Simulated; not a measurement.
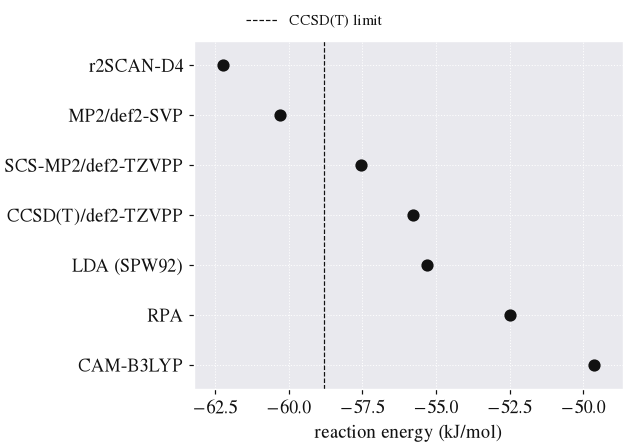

Electronic reaction energy of CH₄F₂Si (C[SiH](F)F) + SiH₃SCl (S[SiH2]Cl) → Si₂H₃SClF₂ (F[SiH](F)S[SiH2]Cl) + CH₄ (C) (SMILES in brackets) at several levels (functionals in def2-TZVPP unless a basis is named), isolated molecules at PBE0-D4 triple-zeta geometries, minima by their frequencies, no zero-point or thermal terms. The line is frozen-core CCSD(T) at the basis limit (MP2 extrapolated from triple and quadruple zeta, plus CCSD(T) less MP2 in a smaller set). RPA holds a correlation term that converges slowly with the basis, so part of the distance to the limit is basis error. No dispersion term is added to CAM-B3LYP. The distance of MP2/def2-SVP, SCS-MP2/def2-TZVPP and CCSD(T)/def2-TZVPP to the limit includes basis error.

### What range do the values span, the line included?

From −62.2 kJ/mol (r2SCAN-D4) to −49.6 kJ/mol (CAM-B3LYP).

### Which level comes closest to the line (CCSD(T) limit), and which misses most?

Closest SCS-MP2/def2-TZVPP (−57.6 kJ/mol), against −58.8 kJ/mol; farthest CAM-B3LYP (−49.6 kJ/mol).

Known limits of this run: one conformer of each flexible molecule.
